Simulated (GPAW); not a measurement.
# Charge redistribution in MgO

MgO in the cubic space group Fm3̄m, a = 4.251 Å. The map shows the electron density less that of free, spherical, neutral atoms set at the same places, in a plane through a Mg atom and its nearest O neighbour. It comes from a density by PBE in GPAW (a 550 eV cutoff and 8 × 8 × 8 k-points). The geometry is the one relaxed with PBE. Orange marks more electrons than in the free atoms, purple fewer; grey discs hide the 0.65 Å about each nucleus in or near the plane.

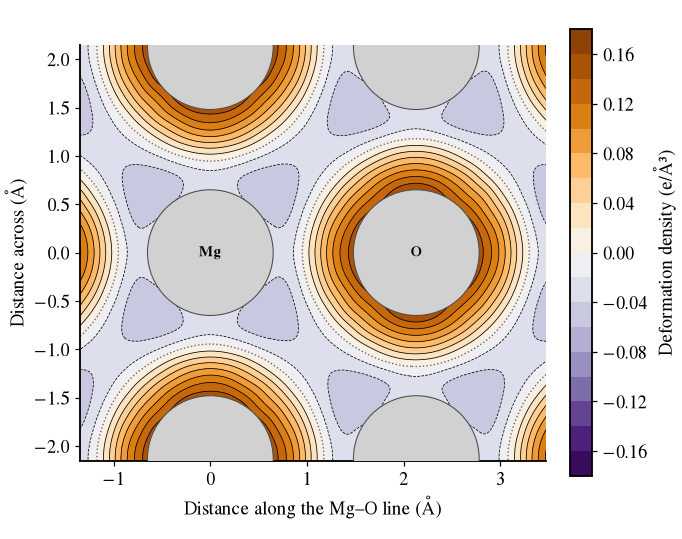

Mg and O are 2.12 Å apart. Halfway between them the deformation density is 0.035 e/Å³. With so little density gathered halfway the bonding is mostly ionic. Counted over the region closer to an atom than to any other, the charges are O −0.41 e and Mg +0.41 e (positive where electrons were lost). Charges counted in this way are much smaller than oxidation numbers.

Unless a measurement is named, the values are calculated.

Measured cost: 4.2 s on 4 MPI ranks of Arm Neoverse V2, shared host (GPAW, SCF and density, PBE, MgO, 2 atoms, k-mesh 8×8×8, cutoff 550 eV).
